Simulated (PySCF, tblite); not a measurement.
# C₇H₁₂GeO: geometry, infrared bands and NMR shifts

What infrared bands and NMR shifts should C₇H₁₂GeO (`C(=C1CC1)[C@H]1C[O][GeH2][CH2]1`) show?

The runs use tblite 0.8.0 and PySCF 2.14.0, with density-fitted response routines of our own; the level of theory stands in each step. All values are computed, except where a source is named. Atoms count from 0, in the outputs and in this text.

## 1. The starting structure

21 atoms, charge 0, multiplicity 1; geometry from: force field or distance geometry start.

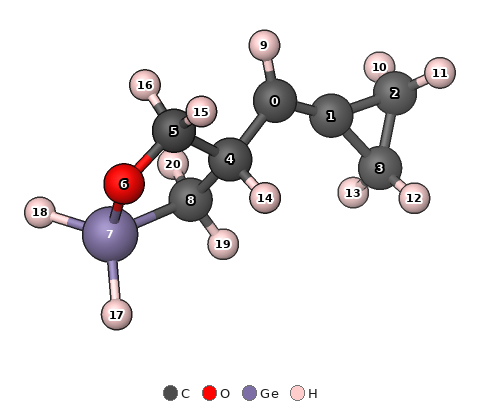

The starting geometry (carbon dark grey, oxygen red, germanium purple, hydrogen pink), atoms numbered.

## 2. Geometry optimisation with GFN2-xTB

What the job is given:

```
{"job": {"kind": "relax", "xc": "GFN2-xTB", "basis": "xTB"}, "charge": 0, "multiplicity": 1}
C     -0.649300    -0.836800     0.510100
C     -1.806400    -0.180400     0.286700
C     -3.315100    -0.134800     0.181800
C     -2.597600     1.088500    -0.031400
C      0.659600    -0.106600     0.474700
C      1.826600    -1.019000     0.895600
O      3.082900    -0.407400     0.651400
Ge     2.880700     0.479200    -0.880900
C      0.974400     0.416100    -0.927000
H     -0.699400    -1.895600     0.744500
H     -3.695500    -0.642200    -0.738400
H     -3.829700    -0.248400     1.163900
H     -2.598700     1.801700     0.832700
H     -2.455700     1.404100    -1.078500
H      0.615300     0.762900     1.177000
H      1.743200    -1.237600     1.995800
H      1.790800    -1.984900     0.355600
H      3.391200     1.923200    -0.749100
H      3.491200    -0.311100    -2.061800
H      0.542300     1.430400    -1.088700
H      0.640400    -0.284400    -1.714600
```

Launch:

```console
> OMP_NUM_THREADS=1 python probes_run.py task.json out
```

The driver reads the jobs from task.json and runs them one after another.

Log:

```text
step      E/eV     max force
  0    -735.27093    3.096
  1    -735.63550    1.695
  2    -735.78447    1.921
  3    -735.84617    1.176
  4    -735.89120    0.611
  5    -735.92361    0.427
  6    -735.94544    0.348
  7    -735.96291    0.410
  8    -735.97684    0.303
  9    -735.98761    0.273
 10    -735.99468    0.210
 11    -736.00025    0.160
 12    -736.00491    0.167
 13    -736.00825    0.160
 14    -736.01021    0.080
 15    -736.01143    0.075
 16    -736.01241    0.071
 17    -736.01320    0.069
 18    -736.01379    0.048
 19    -736.01433    0.053
 20    -736.01499    0.059
 21    -736.01574    0.078
 22    -736.01648    0.070
 23    -736.01716    0.064
 24    -736.01781    0.065
 25    -736.01845    0.067
 26    -736.01896    0.060
 27    -736.01933    0.043
 28    -736.01961    0.038
 29    -736.01984    0.037
 30    -736.02004    0.031
 31    -736.02022    0.031
 32    -736.02041    0.039
 33    -736.02064    0.046
 34    -736.02089    0.036
 35    -736.02111    0.036
 36    -736.02132    0.031
 37    -736.02156    0.041
 38    -736.02183    0.047
 39    -736.02209    0.041
 40    -736.02230    0.030
 41    -736.02248    0.032
 42    -736.02267    0.036
 43    -736.02287    0.032
 44    -736.02304    0.028
 45    -736.02316    0.021
 46    -736.02326    0.023
 47    -736.02337    0.028
 48    -736.02349    0.032
 49    -736.02358    0.024
 50    -736.02364    0.016
 51    -736.02369    0.016
 52    -736.02375    0.021
 53    -736.02382    0.022
 54    -736.02388    0.016
 55    -736.02395    0.021
 56    -736.02402    0.024
 57    -736.02413    0.032
 58    -736.02425    0.030
 59    -736.02437    0.023
 60    -736.02447    0.026
 61    -736.02456    0.021
 62    -736.02467    0.025
 63    -736.02479    0.028
 64    -736.02491    0.030
 65    -736.02501    0.030
 66    -736.02511    0.024
 67    -736.02524    0.029
 68    -736.02543    0.037
 69    -736.02564    0.049
 70    -736.02585    0.053
 71    -736.02605    0.043
 72    -736.02624    0.034
 73    -736.02643    0.030
 74    -736.02660    0.031
 75    -736.02676    0.035
 76    -736.02694    0.035
 77    -736.02720    0.043
 78    -736.02748    0.043
 79    -736.02770    0.029
 80    -736.02786    0.025
 81    -736.02799    0.028
 82    -736.02812    0.038
 83    -736.02825    0.033
 84    -736.02834    0.023
 85    -736.02844    0.023
 86    -736.02855    0.033
 87    -736.02872    0.051
 88    -736.02892    0.050
 89    -736.02913    0.031
 90    -736.02936    0.038
 91    -736.02966    0.044
 92    -736.03002    0.065
 93    -736.03048    0.062
 94    -736.03104    0.055
 95    -736.03188    0.079
 96    -736.03189    0.118
 97    -736.03372    0.080
 98    -736.03466    0.073
 99    -736.03615    0.092
100    -736.03705    0.073
101    -736.03812    0.067
102    -736.04053    0.066
103    -736.04125    0.066
104    -736.04235    0.087
105    -736.04360    0.080
106    -736.04455    0.067
107    -736.04498    0.061
108    -736.04544    0.059
109    -736.04589    0.067
110    -736.04645    0.049
111    -736.04711    0.072
112    -736.04776    0.069
113    -736.04837    0.051
114    -736.04882    0.046
115    -736.04933    0.054
116    -736.04983    0.059
117    -736.05026    0.041
118    -736.05059    0.040
119    -736.05088    0.044
120    -736.05118    0.056
121    -736.05152    0.050
122    -736.05186    0.043
123    -736.05215    0.054
124    -736.05250    0.071
125    -736.05298    0.069
126    -736.05354    0.058
127    -736.05416    0.052
128    -736.05496    0.072
129    -736.05597    0.081
130    -736.05711    0.096
131    -736.05790    0.073
132    -736.05892    0.059
133    -736.06001    0.087
134    -736.06194    0.120
135    -736.06367    0.105
136    -736.06519    0.073
137    -736.06638    0.072
138    -736.06747    0.077
139    -736.06850    0.100
140    -736.06818    0.114
141    -736.07042    0.061
142    -736.07099    0.044
143    -736.07160    0.048
144    -736.07185    0.089
145    -736.07213    0.069
146    -736.07249    0.027
147    -736.07260    0.028
148    -736.07286    0.064
149    -736.07300    0.049
150    -736.07314    0.039
151    -736.07327    0.027
152    -736.07341    0.025
153    -736.07353    0.032
154    -736.07366    0.031
155    -736.07382    0.036
156    -736.07402    0.031
157    -736.07421    0.025
158    -736.07437    0.025
159    -736.07450    0.019
160    -736.07459    0.016
161    -736.07465    0.014
162    -736.07468    0.011
163    -736.07470    0.007
```

The steps of the relaxation: (not every step is listed)

```tsv
step	energy from step 0 (eV)	largest force (eV/Å)
0	0.0000	3.0960
1	-0.3646	1.6946
2	-0.5135	1.9207
3	-0.5752	1.1757
4	-0.6203	0.6114
5	-0.6527	0.4269
6	-0.6745	0.3475
7	-0.6920	0.4097
8	-0.7059	0.3033
23	-0.7462	0.0637
38	-0.7509	0.0467
53	-0.7529	0.0221
68	-0.7545	0.0369
83	-0.7573	0.0327
98	-0.7637	0.0726
113	-0.7774	0.0514
128	-0.7840	0.0724
143	-0.8007	0.0483
158	-0.8034	0.0249
159	-0.8036	0.0191
160	-0.8037	0.0162
161	-0.8037	0.0137
162	-0.8037	0.0114
163	-0.8038	0.0073
```

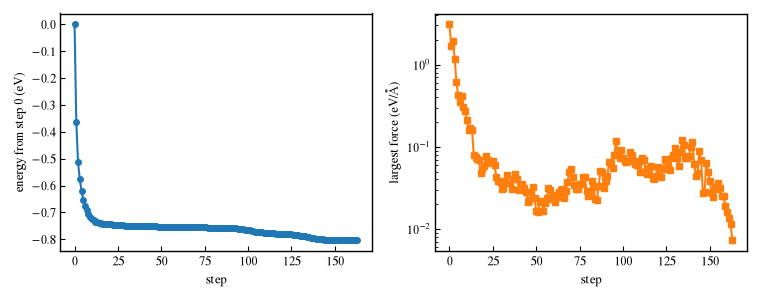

Energy and force, step by step.

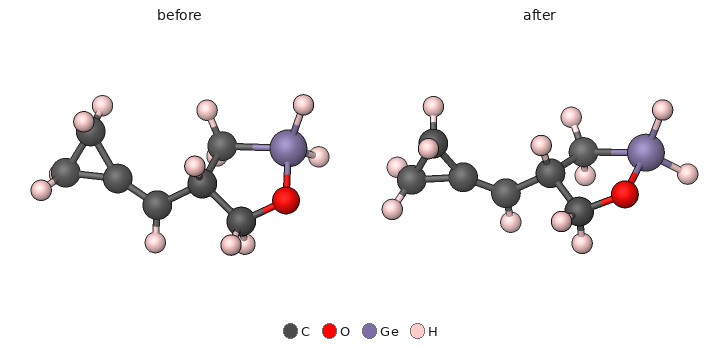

Before and after, at one scale.

Distances of close pairs at the start and the end, largest changes first:

```tsv
bond	before (Å)	after (Å)	change (Å)
C2–C3	1.434	1.517	+0.083
Ge7–C8	1.908	1.985	+0.077
C1–C3	1.529	1.465	-0.064
C1–C2	1.513	1.464	-0.049
C3–H12	1.120	1.081	-0.039
C0–C1	1.349	1.310	-0.039
C2–H10	1.118	1.081	-0.036
Ge7–H18	1.547	1.513	-0.034
```

The next job starts from the end point, and lists it.

## 3. Vibrational analysis with GFN2-xTB

What the job is given:

```
{"job": {"kind": "ir", "xc": "GFN2-xTB", "basis": "xTB"}, "charge": 0, "multiplicity": 1}
C     -0.751111    -0.704581    -0.024587
C     -1.900617    -0.141899     0.255556
C     -3.355619    -0.245098     0.380203
C     -2.633829     1.058557     0.663954
C      0.560895     0.016094     0.023397
C      1.549848    -0.665057     0.983333
O      2.846839    -0.134796     0.816610
Ge     3.135973     0.386976    -0.862379
C      1.238858     0.064733    -1.351174
H     -0.706727    -1.745970    -0.321122
H     -3.949255    -0.318218    -0.520411
H     -3.767862    -0.796503     1.213691
H     -2.557974     1.390807     1.689933
H     -2.741150     1.869455    -0.043282
H      0.404617     1.040060     0.377163
H      1.255854    -0.499725     2.023566
H      1.558278    -1.745359     0.795210
H      3.683313     1.788854    -0.772627
H      4.179655    -0.515064    -1.483767
H      0.787035     0.817314    -1.993628
H      1.154059    -0.903637    -1.850110
```

Log:

```text
mode    cm-1     km/mol
  1      35.1      0.43
  2      63.9      0.10
  3     120.8      1.69
  4     130.8      0.67
  5     178.6      3.71
  6     262.0      3.17
  7     277.7      3.14
  8     390.0     15.34
  9     398.4      2.99
 10     410.4     19.40
 11     420.5     34.01
 12     525.4     66.31
 13     558.6     30.62
 14     584.8      2.51
 15     624.3     34.62
 16     659.5    177.99
 17     775.4     27.45
 18     775.6     32.72
 19     784.5      8.28
 20     825.6    267.21
 21     844.7      2.18
 22     906.8      7.56
 23     928.5      3.07
 24     974.4      7.29
 25    1022.7     36.52
 26    1036.9     12.15
 27    1042.0     54.84
 28    1057.0     12.37
 29    1070.5      8.78
 30    1074.5     45.85
 31    1104.5      1.00
 32    1130.0      0.01
 33    1135.6      0.78
 34    1163.3      2.95
 35    1180.9      1.75
 36    1207.6      4.22
 37    1249.2      5.78
 38    1298.3      2.40
 39    1324.5      3.30
 40    1349.5     14.46
 41    1424.1      0.23
 42    1447.5      1.28
 43    1451.3      3.05
 44    1494.3      0.29
 45    1886.1    303.19
 46    1894.6      4.45
 47    1951.2    529.48
 48    2893.8     50.34
 49    2938.3     21.61
 50    2945.6     46.78
 51    2950.8     61.83
 52    2999.8     24.56
 53    3029.5     50.61
 54    3061.4      1.16
 55    3065.7     27.81
 56    3070.0     40.57
 57    3079.2     50.91
```

The strongest bands and the atoms that carry them (share of the mass-weighted mode):

```tsv
cm⁻¹	km/mol	atoms
525	66.3	O6 46 %, Ge7 10 %
660	178.0	H18 28 %, H17 21 %, C8 16 %
826	267.2	H18 49 %, H17 47 %
1042	54.8	C5 35 %, O6 29 %
1886	303.2	H18 77 %, H17 21 %
1951	529.5	H17 77 %, H18 21 %
2951	61.8	H15 78 %
3079	50.9	H12 26 %, H11 25 %, H10 23 %, H13 16 %
```

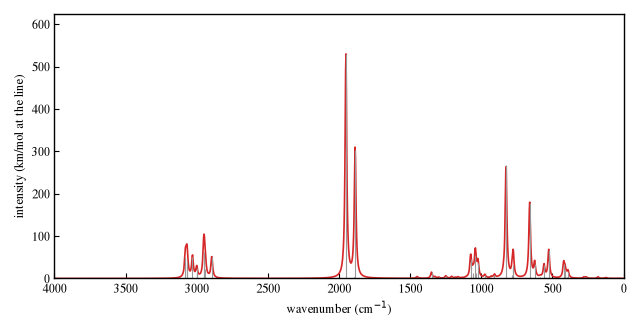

The infrared spectrum from these modes, unscaled. Lines are broadened to a width of 14 cm⁻¹ (Lorentzian).

## 4. NMR shieldings: PBE0/pcSseg-1

Same as in step 3 but for these lines:

```diff
@@ -1,2 +1,2 @@
-{"job": {"kind": "ir", "xc": "GFN2-xTB", "basis": "xTB"}, "charge": 0, "multiplicity": 1}
+{"job": {"kind": "nmr", "xc": "PBE0", "basis": "pcSseg-1"}, "charge": 0, "multiplicity": 1}
 C     -0.751111    -0.704581    -0.024587
```

With the program's defaults for keys left out, this is: GIAO PBE0/pcSseg-1 NMR shielding, non-relativistic, gas phase.

Log:

```text
coarse grid: 78520 points
cycle   1  E = -2425.0435626151  dE =  7.252e-01  |g| = 1.130e+00  |ddm| = 4.301e+00
cycle   2  E = -2424.8037685602  dE =  2.398e-01  |g| = 1.574e+00  |ddm| = 1.976e+00
cycle   3  E = -2425.1863367495  dE = -3.826e-01  |g| = 2.754e-01  |ddm| = 1.504e+00
cycle   4  E = -2425.1990592115  dE = -1.272e-02  |g| = 8.067e-02  |ddm| = 2.624e-01
cycle   5  E = -2425.2000196569  dE = -9.604e-04  |g| = 1.687e-02  |ddm| = 8.548e-02
cycle   6  E = -2425.2000779025  dE = -5.825e-05  |g| = 7.312e-03  |ddm| = 2.508e-02
cycle   7  E = -2425.2000906639  dE = -1.276e-05  |g| = 1.921e-03  |ddm| = 8.067e-03
cycle   8  E = -2425.2000914820  dE = -8.181e-07  |g| = 5.743e-04  |ddm| = 1.837e-03
final grid: 167168 points
cycle   9  E = -2425.2001106288  dE = -2.058e-08  |g| = 8.295e-04  |ddm| = 2.722e-03
cycle  10  E = -2425.2001103631  dE =  2.657e-07  |g| = 1.341e-03  |ddm| = 1.662e-03
cycle  11  E = -2425.2001107850  dE = -4.219e-07  |g| = 1.359e-04  |ddm| = 1.071e-03
cycle  12  E = -2425.2001107896  dE = -4.646e-09  |g| = 1.012e-05  |ddm| = 1.408e-04
cycle  13  E = -2425.2001107896  dE = -7.276e-12  |g| = 6.897e-06  |ddm| = 1.907e-05
converged SCF energy = -2425.2001107896

GIAO shielding tensors (ppm)
atom      isotropic    diamagn.    paramagn.     s11        s22        s33       span
  0 C       59.046     257.216    -198.170    -37.977     72.782    142.335    180.311
  1 C       56.325     253.241    -196.917    -30.749      9.985    189.738    220.487
  2 C      181.467     259.282     -77.815    157.864    169.817    216.720     58.857
  3 C      182.756     253.137     -70.381    157.122    171.103    220.042     62.920
  4 C      136.844     247.487    -110.643    114.960    135.498    160.074     45.114
  5 C      109.653     246.881    -137.228     71.248    103.014    154.697     83.449
  6 O      309.472     402.352     -92.880    252.959    288.293    387.164    134.205
  7 Ge    1304.886    2756.278   -1451.393   1148.929   1259.983   1505.746    356.817
  8 C      164.220     250.256     -86.036    140.976    161.734    189.949     48.973
  9 H       25.841      32.997      -7.156     23.036     24.972     29.516      6.479
 10 H       30.612      30.657      -0.046     25.512     26.844     39.479     13.967
 11 H       30.602      30.486       0.116     25.496     26.750     39.560     14.063
 12 H       30.600      30.556       0.044     25.888     26.704     39.208     13.320
 13 H       30.598      30.764      -0.166     25.944     26.863     38.987     13.043
 14 H       28.986      35.391      -6.405     24.831     27.057     35.072     10.241
 15 H       27.445      31.296      -3.851     22.273     27.884     32.177      9.903
 16 H       28.366      32.210      -3.844     22.702     27.962     34.434     11.732
 17 H       26.381      28.633      -2.252     19.713     21.062     38.368     18.655
 18 H       26.342      28.165      -1.823     19.862     20.762     38.403     18.542
 19 H       30.269      31.412      -1.143     25.419     28.417     36.970     11.550
 20 H       30.575      31.698      -1.123     25.082     29.406     37.237     12.156
```

Wall time 2.1 min (1 thread of Arm Neoverse N1, shared host); peak memory 1.1 GiB.

Shifts follow as δ = σ(reference) − σ, with reference shieldings (ppm) from runs at the same level and on the same kind of geometry: 1H TMS 31.72, 13C TMS 186.9, 17O H2O 336.1, 73Ge GeMe4 1331. The references are single molecules in the gas phase, so shifts against H2O, NH3, PH3, H3PO4 or CFCl3 are not on the usual liquid scales and can be off by tens of ppm.

```tsv
atoms	environment	σ (ppm)	δ (ppm)
C1	fully substituted alkene carbon	56.3	130.6
C0	alkene CH	59.0	127.9
C5	sp3 CH2 bonded to O	109.7	77.3
C4	allylic sp3 CH	136.8	50.1
C8	sp3 CH2 bonded to Ge	164.2	22.7
C2	three-membered-ring carbon	181.5	5.5
C3	three-membered-ring carbon	182.8	4.2
H9	hydrogen on an alkene CH	25.84	5.88
H18	hydrogen on a germanium bonded to C, O, in a 5-membered ring	26.34	5.37
H17	hydrogen on a germanium bonded to C, O, in a 5-membered ring	26.38	5.34
H15	hydrogen on an sp3 CH2 bonded to O	27.44	4.27
H16	hydrogen on an sp3 CH2 bonded to O	28.37	3.35
H14	hydrogen on an allylic sp3 CH	28.99	2.73
H19	hydrogen on an sp3 CH2 bonded to Ge	30.27	1.45
H20	hydrogen on an sp3 CH2 bonded to Ge	30.58	1.14
H13	hydrogen on a three-membered-ring carbon	30.60	1.12
H12	hydrogen on a three-membered-ring carbon	30.60	1.12
H11	hydrogen on a three-membered-ring carbon	30.60	1.11
H10	hydrogen on a three-membered-ring carbon	30.61	1.11
O6	oxygen bonded to C, Ge, in a 5-membered ring	309.5	26.6
Ge7	germanium bonded to C, O, 2 H, in a 5-membered ring	1305	26
```

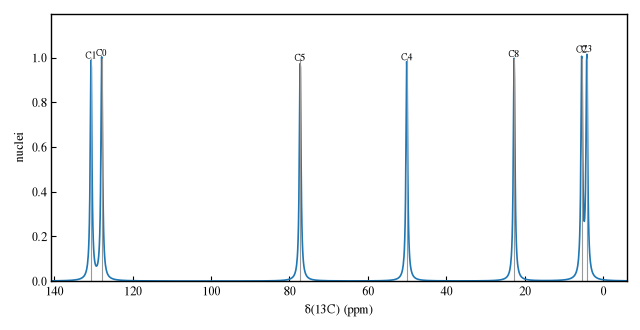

13C lines at the computed shifts, without couplings. Lines are broadened to a width of 0.51 ppm (Lorentzian).

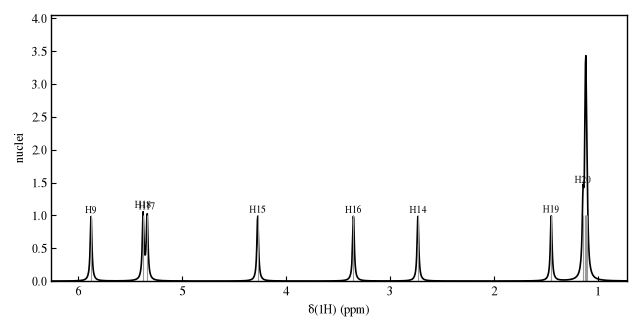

1H lines at the computed shifts, without couplings. Lines are broadened to a width of 0.02 ppm (Lorentzian).

Charges from the same density, by scheme (e):

```tsv
atoms	Mulliken	IAO	Hirshfeld	ESP fit
C0	-0.06	-0.17	-0.05	-0.91
C1	-0.17	-0.01	-0.01	0.45
C2	-0.18	-0.30	-0.09	-0.36
C3	-0.20	-0.31	-0.09	-0.31
C4	-0.36	-0.12	-0.04	0.66
C5	0.22	-0.05	-0.01	-0.09
O6	-0.71	-0.63	-0.26	-0.45
Ge7	0.66	0.83	0.41	0.50
C8	-0.41	-0.51	-0.15	-0.52
```

ESP fit charges:

C0 -0.91; C1 0.45; C2 -0.36; C3 -0.31; C4 0.66; C5 -0.09; O6 -0.45; Ge7 0.50; C8 -0.52; H9 0.26; H10 0.14; H11 0.14; H12 0.13; H13 0.13; H14 -0.06; H15 0.08; H16 0.09; H17 -0.07; H18 -0.08; H19 0.13; H20 0.15

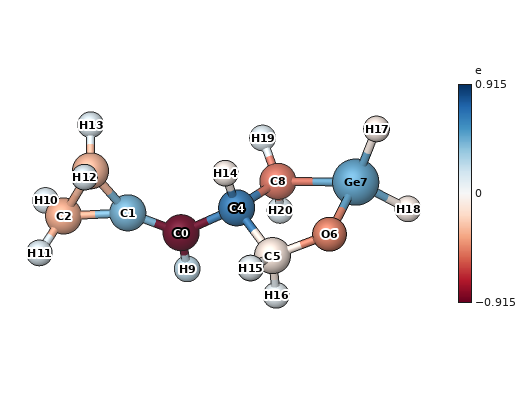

ESP fit charges, as colours on the atoms.

Mayer bond orders: C0–C1 1.90, C1–C2 0.97, C2–C3 0.99, C0–C4 0.98, C4–C5 0.98, C5–O6 0.92, O6–Ge7 0.83, Ge7–C8 0.95, C3–C1 0.97, C8–C4 0.96.

Ring of atoms C1, C2, C3: NICS(0) -31.7, NICS(1) -7.7, NICS(1)zz -19.0 ppm (means of both faces).

In rings of three or four atoms NICS is ruled by the nearby σ bonds, so it says little on aromaticity.

Ring of atoms C4, C5, O6, Ge7, C8: NICS(0) -6.7, NICS(1) -3.5, NICS(1)zz -3.5 ppm (means of both faces).

The fields below are evaluated on a grid from the run's orbitals.

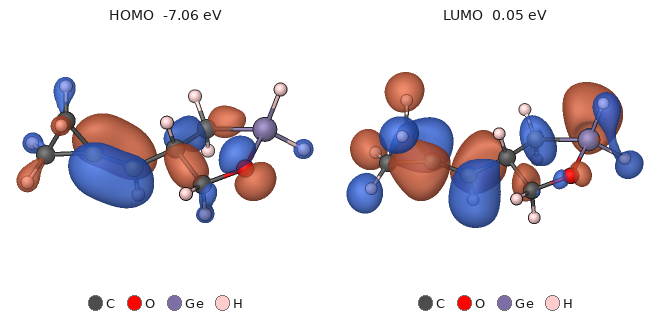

Frontier orbitals at PBE0/pcSseg-1; each surface holds 70 % of the orbital's density, blue and red mark the sign.

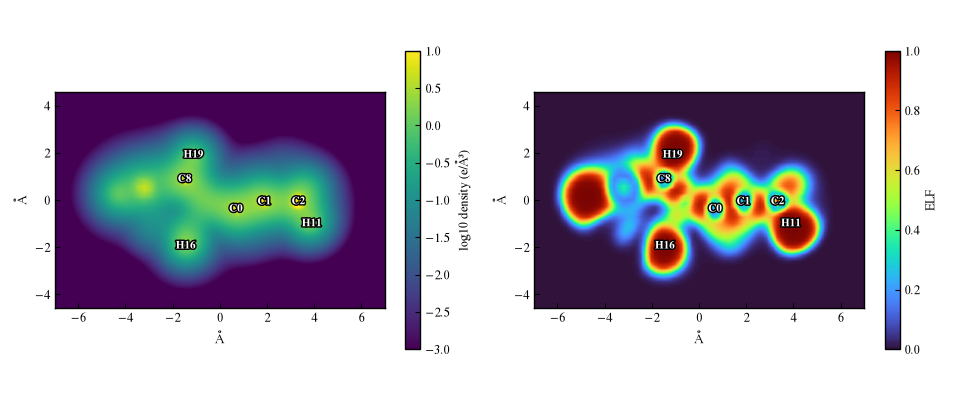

Density (left) and ELF (right) in a plane through or near 7 of the atoms.

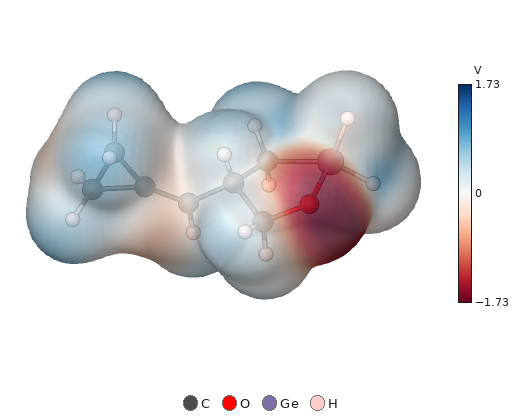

Electrostatic potential on the surface of density 0.002 e/bohr³; red is low, blue high. It runs from -1.73 V near O6 to 1.09 V near Ge7.

## 5. Results

| quantity | value |
| --- | --- |
| strongest single infrared mode (GFN2-xTB) | 1951 cm⁻¹, 529 km/mol |
| zero-point energy (GFN2-xTB) | 103.6 kcal/mol |
| 13C shifts against TMS (PBE0/pcSseg-1) | 130.6, 127.9, 77.3, 50.1, 22.7, 5.5, 4.2 ppm |
| 1H shifts against TMS (PBE0/pcSseg-1) | 5.88, 5.37, 5.34, 4.27, 3.35, 2.73, 1.45, 1.14, 1.12, 1.12, 1.11, 1.11 ppm |
| 17O shifts against H2O (PBE0/pcSseg-1) | 26.6 ppm |
| 73Ge shifts against GeMe4 (PBE0/pcSseg-1) | 26 ppm |
| surface potential, least and greatest | -1.73 V and 1.09 V |

**Reading.** Over 163 steps the energy fell by 0.804 eV; of the close pairs, C2–C3 changed most, 1.434 to 1.517 Å. All 57 modes are real, so the xTB geometry is a minimum. The strongest single mode, at 1951 cm⁻¹, moves mainly H17. GFN2-xTB is a fitted tight-binding method: band positions and strengths are rough. Its intensities can rank the bands wrongly. The most deshielded hydrogen is H9 (hydrogen on an alkene CH), at 5.88 ppm: attached to an sp2 carbon and in the plane of the double bond. At PBE0/pcSseg-1: Shielding is most anisotropic at Ge7 (span 357 ppm, paramagnetic term -1451 ppm). Spin-orbit coupling is left out, which matters for shieldings and couplings at and beside the heavy atoms.
